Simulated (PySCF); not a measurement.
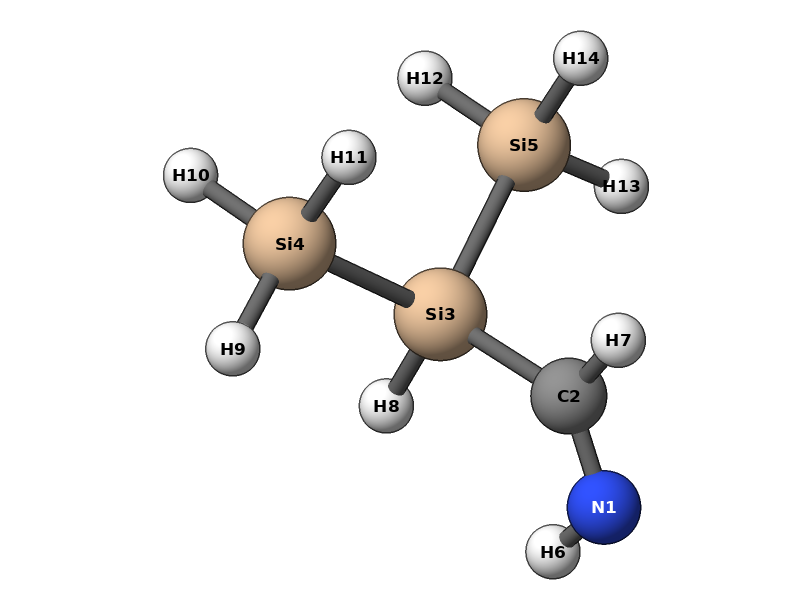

The computed structure is the end point of a PBE0-D3(BJ)/def2-SVP optimisation. No frequency run is at hand to confirm it as a minimum. Properties computed with GIAO mPW1PW91/pcSseg-2 NMR shielding, non-relativistic, gas phase (PySCF 2.14.0). Principal shieldings σ11 ≤ σ22 ≤ σ33, span Ω = σ33 − σ11, skew κ = 3(σiso − σ22)/Ω.

Give the shielding tensors of the N atoms.

```json
{"atom": "N1", "σ11": "−650.8", "σ22": "−137.9", "σ33": "210.7", "σiso": "−192.6", "Ω": "861.5", "κ": "−0.19"}
```

Shieldings and span in ppm.

The mPW1PW91/pcSseg-2 NMR shielding run behind this (14 atoms in its input) needed 1.7 min on one thread of Arm Neoverse N1, with a peak memory of 1.4 GiB. The host was shared with other jobs.
